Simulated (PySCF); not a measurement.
## C₃H₁₀Ge₂O: NMR shielding calculation

System: C₃H₁₀Ge₂O, SMILES [GeH3][O][GeH2][CH]1CC1.
Method: GIAO PBE0/pcSseg-1 NMR shielding, non-relativistic, gas phase (PySCF 2.14.0).

The geometry comes from this level: GFN2-xTB, MD frame at 800 fs, 300 K. It belongs to a series of runs on one base structure; here: MD frame at 800 fs, 300 K. Figures and captions count atoms from 1; the log counts them from 0 in places.

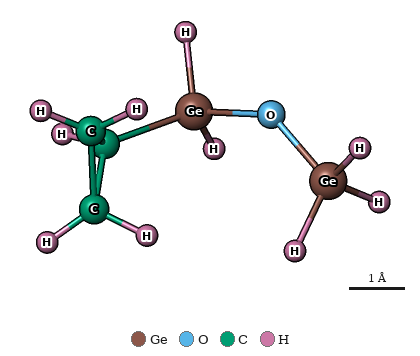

Fig. 1: The input geometry (ball-and-stick view, seen at a tilt). Sticks mark near contacts.

Input:
```
{"job": {"kind": "nmr", "xc": "PBE0", "basis": "pcSseg-1", "pop": false}, "charge": 0, "multiplicity": 1}
Ge     2.577700    -0.169600     0.862100
O      1.124600     0.713500     0.414200
Ge    -0.298000     0.473400    -0.619700
C     -1.552900    -0.843200     0.194700
C     -1.766100    -1.000800     1.655300
C     -1.254000    -2.175500     0.787300
H      2.495500    -1.672400     1.147200
H      2.995100     0.368100     2.081800
H      3.502800     0.028100    -0.314300
H     -0.966600     1.797500    -0.573900
H      0.181100     0.252900    -2.140600
H     -2.397600    -0.796300    -0.543400
H     -1.075300    -0.452300     2.327100
H     -2.721100    -1.069400     2.145500
H     -0.168100    -2.302100     0.837500
H     -1.851500    -3.027200     0.606000
```

The first line tells a small driver script what to run in PySCF; the rest is the geometry in Å.

Run as:
```bash
OMP_NUM_THREADS=1 python <driver script> task.json out
```

What the program printed:
```
coarse grid: 60272 points
cycle   1  E = -4348.1063696492  dE = -7.007e-01  |g| = 1.462e+00  |ddm| = 3.761e+00
cycle   2  E = -4347.5770112424  dE =  5.294e-01  |g| = 2.145e+00  |ddm| = 2.160e+00
cycle   3  E = -4348.2728115537  dE = -6.958e-01  |g| = 5.064e-01  |ddm| = 1.805e+00
cycle   4  E = -4348.3184189457  dE = -4.561e-02  |g| = 9.680e-02  |ddm| = 3.692e-01
cycle   5  E = -4348.3194170458  dE = -9.981e-04  |g| = 2.325e-02  |ddm| = 7.756e-02
cycle   6  E = -4348.3195312694  dE = -1.142e-04  |g| = 9.132e-03  |ddm| = 2.819e-02
cycle   7  E = -4348.3195488856  dE = -1.762e-05  |g| = 9.152e-04  |ddm| = 7.834e-03
cycle   8  E = -4348.3195490671  dE = -1.815e-07  |g| = 3.831e-04  |ddm| = 1.249e-03
final grid: 124632 points
cycle   9  E = -4348.3195322713  dE = -3.569e-08  |g| = 5.073e-04  |ddm| = 1.796e-03
cycle  10  E = -4348.3195322234  dE =  4.787e-08  |g| = 6.938e-04  |ddm| = 9.025e-04
cycle  11  E = -4348.3195323290  dE = -1.055e-07  |g| = 9.246e-05  |ddm| = 5.242e-04
cycle  12  E = -4348.3195323305  dE = -1.526e-09  |g| = 1.039e-05  |ddm| = 6.742e-05
cycle  13  E = -4348.3195323305  dE = -1.455e-11  |g| = 3.853e-06  |ddm| = 1.142e-05
```

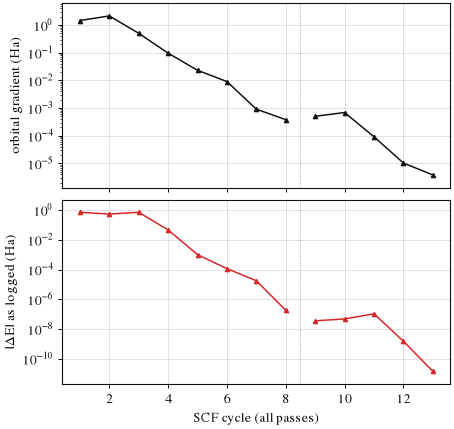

Fig. 2: Convergence of the self-consistent field: orbital gradient and size of the energy change against the SCF cycle. The dotted line marks the change from a coarse to the final integration grid. The first 8 cycles use a coarse grid, the final grid takes over at cycle 9, and the field converges after 13 cycles in all.

```
converged SCF energy = -4348.3195323305

GIAO shielding tensors (ppm)
atom      isotropic    diamagn.    paramagn.     s11        s22        s33       span
  0 Ge    1390.580    2754.529   -1363.949   1226.024   1270.747   1674.969    448.946
  1 O      359.031     408.065     -49.034    258.236    394.006    424.851    166.615
  2 Ge    1345.215    2755.874   -1410.659   1245.044   1287.438   1503.163    258.119
  3 C      172.024     253.285     -81.261    139.895    166.856    209.321     69.426
  4 C      183.517     252.724     -69.207    149.523    177.999    223.028     73.504
  5 C      187.552     256.942     -69.389    161.209    175.397    226.052     64.843
  6 H       26.574      28.489      -1.915     19.211     24.293     36.218     17.008
  7 H       28.128      30.352      -2.225     20.332     22.893     41.159     20.827
  8 H       26.652      28.147      -1.495     19.357     22.691     37.907     18.550
  9 H       26.731      30.248      -3.517     19.984     21.581     38.627     18.643
 10 H       25.193      28.058      -2.866     19.188     21.210     35.179     15.991
 11 H       30.477      30.646      -0.169     23.517     27.420     40.493     16.976
 12 H       30.382      31.629      -1.248     23.235     29.366     38.544     15.310
 13 H       30.766      29.744       1.023     24.837     26.143     41.320     16.483
 14 H       30.769      32.858      -2.089     22.143     29.638     40.527     18.384
 15 H       31.446      31.549      -0.103     25.600     26.551     42.187     16.586
```

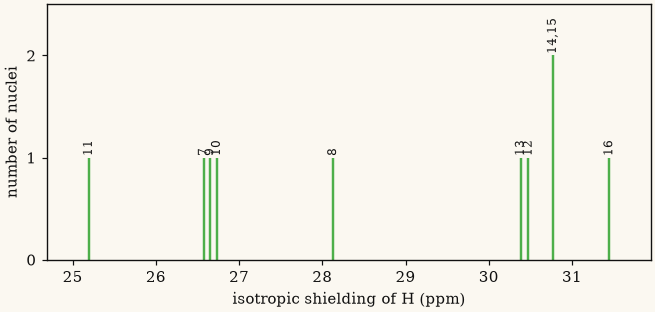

Fig. 3: Isotropic shieldings of the hydrogen nuclei in this fixed geometry, labelled by atom number; shielding grows to the right, so chemical shift grows to the left. The least shielded is H11 (25.2 ppm), the most shielded H16 (31.4 ppm).

Results in brief:

```tsv
quantity	value
outcome	converged
total energy	−4348.319532 hartree
HOMO	−7.74 eV
LUMO	−0.05 eV
dipole moment	1.26 D
isotropic shielding, Ge	1345.2 to 1390.6 ppm
isotropic shielding, O	359.0 ppm
isotropic shielding, C	172.0 to 187.6 ppm
isotropic shielding, H	25.2 to 31.4 ppm
hardware	1 CPU thread, shared host
wall time	82 s
peak memory	1 GiB
```

Notes:

Spin–orbit coupling is left out, which matters for the heavy atoms.

Hardware used: one thread of Intel Xeon at 2.5 GHz. The machine was shared with other jobs.
